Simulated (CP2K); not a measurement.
# CH9GeNSi (SMILES N[CH2][GeH2][SiH3]): IPEA1-xTB

What is the vertical ionisation energy of CH9GeNSi at IPEA1-xTB? 

Program for the calculation: CP2K 2026.2.

3 further runs of the same task are left out: 2 that didn't finish, 1 set aside as unsound or not needed.

### 1 The structure to begin with

CH9GeNSi: 13 atoms, total charge 0, spin state singlet. SMILES: `N[CH2][GeH2][SiH3]`. The shape comes from a force field and isn't a relaxed structure. This is one conformer, not always the lowest.

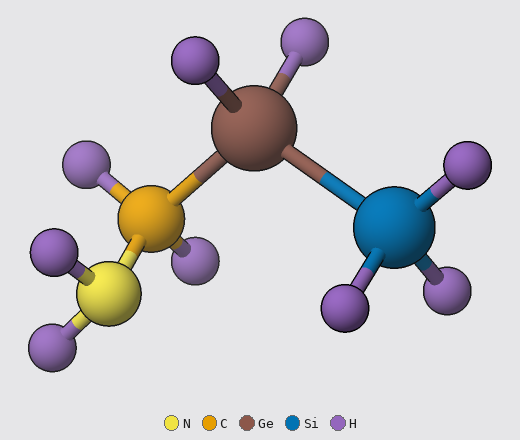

Viewed from a chosen angle; nitrogen yellow, carbon amber, germanium brown, silicon blue, hydrogen purple.

### 2 Energy and forces at IPEA1-xTB

Input file run.inp:

```
&GLOBAL
  PROJECT_NAME run
  RUN_TYPE ENERGY_FORCE
  PRINT_LEVEL MEDIUM
&END GLOBAL

&FORCE_EVAL
  METHOD Quickstep
  &DFT
    &QS
      METHOD XTB
      EPS_DEFAULT 1.0E-10
      &XTB
        GFN_TYPE TBLITE
        &TBLITE
          METHOD IPEA1
        &END TBLITE
        CHECK_ATOMIC_CHARGES F
      &END XTB
    &END QS
    # no periodic images
    &POISSON
      PERIODIC NONE
      POISSON_SOLVER ANALYTIC
    &END POISSON
    &SCF
      SCF_GUESS ATOMIC
      EPS_SCF 1.0E-07
      MAX_SCF 150
      ADDED_MOS 2
      &DIAGONALIZATION
        ALGORITHM STANDARD
      &END DIAGONALIZATION
      &MIXING
        METHOD DIRECT_P_MIXING
        ALPHA 0.4
      &END MIXING
      &SMEAR ON
        METHOD FERMI_DIRAC
        ELECTRONIC_TEMPERATURE [K] 300
      &END SMEAR
    &END SCF
    # extra output
    &PRINT
      &MOMENTS
        PERIODIC F
        REFERENCE COM
        MAX_MOMENT 1
      &END MOMENTS
      &MO ON
        ENERGIES T
        OCCUPATION_NUMBERS T
        NDIGITS 6
        &EACH
          QS_SCF 0
        &END EACH
        ADD_LAST NUMERIC
      &END MO
      &HIRSHFELD OFF
      &END HIRSHFELD
    &END PRINT
  &END DFT
  # atoms, cell and kinds
  &SUBSYS
    &CELL
      ABC 20.4 21.1 19.8
      PERIODIC NONE
    &END CELL
    &COORD
      UNIT bohr
      N     -2.6618682     2.0531874    -0.8987537
      C     -0.0495108     2.2584117    -1.3864921
      Ge     1.6828011     0.2193972     1.0703409
      Si     0.5616266    -3.9160794     0.7619376
      H     -3.6490611     3.1673700    -2.3714173
      H     -3.1256070     3.0963163     0.7812128
      H      0.4316134     1.5197177    -3.2919029
      H      0.7003325     4.2834422    -1.2717857
      H      1.1729530     1.2504318     3.8667576
      H      4.6294511     0.3681186     0.6338141
      H      0.9499653    -4.8762493    -1.7478077
      H     -2.2774979    -4.0527066     1.2702739
      H      1.6731635    -5.4369310     2.6119794
    &END COORD
    &TOPOLOGY
      &CENTER_COORDINATES
      &END CENTER_COORDINATES
    &END TOPOLOGY
  &END SUBSYS
  # extra output
  &PRINT
    &FORCES ON
    &END FORCES
  &END PRINT
&END FORCE_EVAL
```

Started as:

```bash
$ OMP_NUM_THREADS=1 cp2k.psmp run.inp > run.out
```

Standard output:

```text
CP2K| version string:                                       CP2K version 2026.2
[...]
 GLOBAL| Method name                                                        CP2K
[...]
 GLOBAL| Run type                                                   ENERGY_FORCE
[...]
                             - Atoms:                                         13
[...]
                             - Spherical basis functions:                     46
[...]
 Number of electrons:                                                         26
[...]
  *** SCF run converged in    18 steps ***
[...]
  Fermi energy:                                                -0.28998055092206
[...]
 TB_DIPOLE| Moment [Debye]         -1.64799512       0.81867724      -1.41415077
 TB_DIPOLE| Derivative [a.u.]       0.00000000       0.00000000       0.00000000
[...]
 ENERGY| Total FORCE_EVAL ( QS ) energy [hartree]            -15.435459115392966
 FORCES| Atomic forces [hartree/bohr]
 FORCES|   Atom     x               y               z               |f|
 FORCES|      1 -7.20568826E-02  5.78964618E-02 -1.12980322E-02   9.31227156E-02
 FORCES|      2  4.11095549E-02  4.13191089E-02 -1.98084226E-02   6.15600347E-02
 FORCES|      3  3.59756236E-02 -4.02595754E-03  4.44128916E-02   5.72971096E-02
 FORCES|      4 -4.16949835E-02  4.39631472E-03 -1.86059851E-03   4.19673809E-02
 FORCES|      5  2.45004310E-02 -3.68580204E-02  4.46529697E-02   6.28702831E-02
 FORCES|      6  1.08565547E-02 -2.30386938E-02 -3.20058436E-02   4.09025698E-02
 FORCES|      7 -4.19438432E-03  6.12320884E-03  5.65600604E-03   9.33150313E-03
 FORCES|      8 -1.32243039E-02 -1.91594195E-02 -9.58586441E-03   2.51764646E-02
 FORCES|      9  1.13800287E-02 -9.57080662E-03 -3.49508367E-02   3.79824483E-02
 FORCES|     10 -2.71079359E-02  4.61649099E-03  1.01060305E-02   2.92964850E-02
 FORCES|     11  1.70835937E-03 -2.38640657E-03 -4.82272328E-03   5.64553699E-03
 FORCES|     12  2.25489948E-02 -6.37540106E-04 -5.04821656E-03   2.31159710E-02
 FORCES|     13  1.01989433E-02 -1.86747406E-02  1.45526401E-02   2.57787454E-02
[...]
```

Run time: 1 s. Hardware: 1 thread of Intel Xeon Platinum 8488C (Sapphire Rapids), shared host; peak memory 0.19 GiB.

### 3 The doublet cation

Input file qs.inp:

```
&GLOBAL
    PROJECT qs
    RUN_TYPE ENERGY_FORCE
    PRINT_LEVEL MEDIUM
&END

&FORCE_EVAL
    METHOD Quickstep
    &DFT
        CHARGE 1
        MULTIPLICITY 2
        SPIN_POLARIZED T
        &QS
            METHOD XTB
            EPS_DEFAULT 1.0E-10
            &XTB
                GFN_TYPE TBLITE
                &TBLITE
                    METHOD IPEA1
                &END
                CHECK_ATOMIC_CHARGES F
            &END
        &END
        &POISSON
            PERIODIC NONE
            POISSON_SOLVER ANALYTIC
        &END
        &SCF
            SCF_GUESS ATOMIC
            EPS_SCF 1.0E-07
            MAX_SCF 150
            ADDED_MOS 2
            &DIAGONALIZATION
                ALGORITHM STANDARD
            &END
            &MIXING
                METHOD DIRECT_P_MIXING
                ALPHA 0.4
            &END
            &SMEAR ON
                METHOD FERMI_DIRAC
                ELECTRONIC_TEMPERATURE [K] 300
            &END
        &END
        &PRINT
            &MOMENTS
                PERIODIC F
                REFERENCE COM
                MAX_MOMENT 1
            &END
            &MO ON
                ENERGIES T
                OCCUPATION_NUMBERS T
                NDIGITS 6
                &EACH
                    QS_SCF 0
                &END
                ADD_LAST NUMERIC
            &END
            &HIRSHFELD OFF
            &END
        &END
    &END
    &SUBSYS
        &CELL
            ABC 20.4 21.1 19.8
            PERIODIC NONE
        &END
        &COORD
            UNIT bohr
            N     -2.6618682     2.0531874    -0.8987537
            C     -0.0495108     2.2584117    -1.3864921
            Ge     1.6828011     0.2193972     1.0703409
            Si     0.5616266    -3.9160794     0.7619376
            H     -3.6490611     3.1673700    -2.3714173
            H     -3.1256070     3.0963163     0.7812128
            H      0.4316134     1.5197177    -3.2919029
            H      0.7003325     4.2834422    -1.2717857
            H      1.1729530     1.2504318     3.8667576
            H      4.6294511     0.3681186     0.6338141
            H      0.9499653    -4.8762493    -1.7478077
            H     -2.2774979    -4.0527066     1.2702739
            H      1.6731635    -5.4369310     2.6119794
        &END
        &TOPOLOGY
            &CENTER_COORDINATES
            &END
        &END
    &END
    &PRINT
        &FORCES ON
        &END
    &END
&END
```

Started as:

```bash
$ OMP_NUM_THREADS=1 cp2k.psmp -i qs.inp -o qs.out
```

Standard output:

```text
CP2K| version string:                                       CP2K version 2026.2
[...]
 GLOBAL| Method name                                                        CP2K
[...]
 GLOBAL| Run type                                                   ENERGY_FORCE
[...]
                             - Atoms:                                         13
[...]
                             - Spherical basis functions:                     46
[...]
 Number of electrons:                                                         13
[...]
  *** SCF run converged in    22 steps ***
[...]
  Fermi energy:                                                -0.57641893608994
[...]
 TB_DIPOLE| Moment [Debye]         -2.92875340       0.49602472      -2.14179279
 TB_DIPOLE| Derivative [a.u.]       0.00000000       0.00000000       0.00000000
[...]
 ENERGY| Total FORCE_EVAL ( QS ) energy [hartree]            -14.932390239783629
 FORCES| Atomic forces [hartree/bohr]
 FORCES|   Atom     x               y               z               |f|
 FORCES|      1 -4.04545869E-02  8.17636022E-02 -1.58704125E-02   9.25944396E-02
 FORCES|      2  6.33607735E-04  1.56300469E-02 -2.87473658E-02   3.27278301E-02
 FORCES|      3  4.08519291E-02  1.75443809E-02  4.61251767E-02   6.40641658E-02
 FORCES|      4 -4.63146122E-02 -1.05732570E-02 -8.78260485E-03   4.83111914E-02
 FORCES|      5  2.09179067E-02 -4.42920645E-02  4.13192758E-02   6.40829802E-02
 FORCES|      6  8.69738875E-03 -2.62289458E-02 -3.01187137E-02   4.08746753E-02
 FORCES|      7 -4.64646789E-03  7.82133754E-03  4.50235887E-03   1.01505773E-02
 FORCES|      8 -5.08502254E-03 -2.42373817E-02  5.99893978E-03   2.54812756E-02
 FORCES|      9  1.00605990E-02 -1.23113404E-02 -3.11599898E-02   3.49818485E-02
 FORCES|     10 -2.39741591E-02  1.51306854E-03  9.82910288E-03   2.59549792E-02
 FORCES|     11  3.77461455E-03 -3.62135350E-04 -9.01841185E-03   9.78317992E-03
 FORCES|     12  1.80702018E-02  6.76403201E-03 -3.96633508E-03   1.96981252E-02
 FORCES|     13  1.74686010E-02 -1.30313433E-02  1.98889796E-02   2.95049053E-02
[...]
```

Run time: 1.1 s. Hardware: 1 thread of Intel Xeon Platinum 8488C (Sapphire Rapids), shared host; peak memory 0.19 GiB.

### 4 Outcome

Level: IPEA1-xTB.

```
                                                   quantity         value
                             singlet CH9GeNSi: total energy  -15.43546 Eh
singlet CH9GeNSi: dipole moment (from atomic charges alone)        2.32 D
                              singlet CH9GeNSi: HOMO energy     -11.75 eV
                              singlet CH9GeNSi: LUMO energy      -6.99 eV
                            singlet CH9GeNSi: HOMO–LUMO gap       4.75 eV
                 singlet CH9GeNSi: largest force on an atom    4.789 eV/Å
                               doublet cation: total energy  -14.93239 Eh
         doublet cation: HOMO energy (highest over α and β)     -15.78 eV
          doublet cation: LUMO energy (lowest over α and β)     -15.59 eV
                   doublet cation: largest force on an atom    4.761 eV/Å
         vertical ionisation energy (to the doublet cation)     13.689 eV
```

What this shows: The vertical ionisation energy comes to 13.69 eV (1321 kJ/mol). The largest force (singlet CH9GeNSi) is 4.79 eV/Å: the shape isn't a stationary point for this species at this level. xTB total energies overstate such differences by several eV unless an empirical shift is taken off; none is applied here. The dipole (singlet CH9GeNSi) comes from point charges on the atoms alone, without atomic dipoles, so it is partial.
